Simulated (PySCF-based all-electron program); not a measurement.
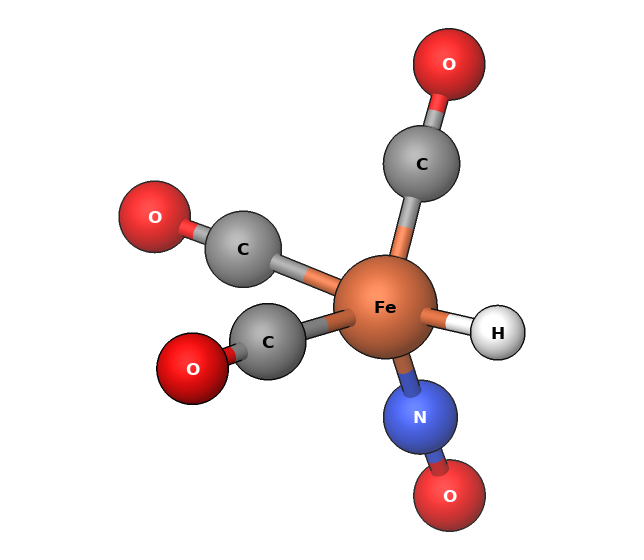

The picture comes from a calculation with PySCF-based all-electron program.

Ball-and-stick drawing of a structure. Every bond is drawn as one stick, whatever its order.

Charge 0, singlet. Geometry: a fixed input geometry, not necessarily a minimum.

**What is the molecular formula?**

C3HFeNO4, 10 atoms: 3 carbon, 1 hydrogen, 1 iron, 1 nitrogen and 4 oxygen.

**Count the bonded pairs by element.**

3 C–Fe, 3 C–O, 1 Fe–N, 1 Fe–H, 1 N–O. Sticks follow a distance rule.
